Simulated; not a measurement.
# Si on Zr(0001): the work function

The potential energy of an electron, averaged over planes parallel to the surface, for a clean slab of Zr(0001) and one with Si on its upper face (PBE). Zero is each slab's Fermi level.

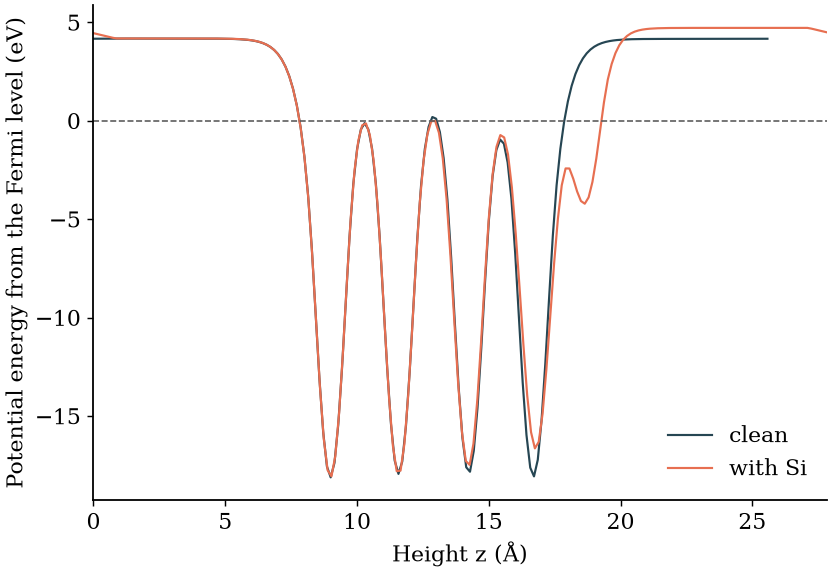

There is one Si atom to 18.1 Å² of surface. Si raises the work function of the covered face from 4.17 to 4.72 eV; the bare lower face of the same slab stays at 4.19 eV. A rise means that the layer carries a dipole with its negative end outwards, of 0.06 e Å for each adsorbate. The slopes at the cell's edges are the counter-step of the dipole correction.

Values given without a source come from calculations.

Measured cost of the runs behind these results (PBE, cutoff 420 eV), all on 4 threads of Arm Neoverse V1, shared host:

| run | formula | atoms | k-mesh | wall time |
| --- | --- | --- | --- | --- |
| relaxation of atoms | Zr | 4 | 12×12×1 | 14 s |
| relaxation of atoms and DOS | Zr8Si | 18 | 6×6×1 | 11 min |
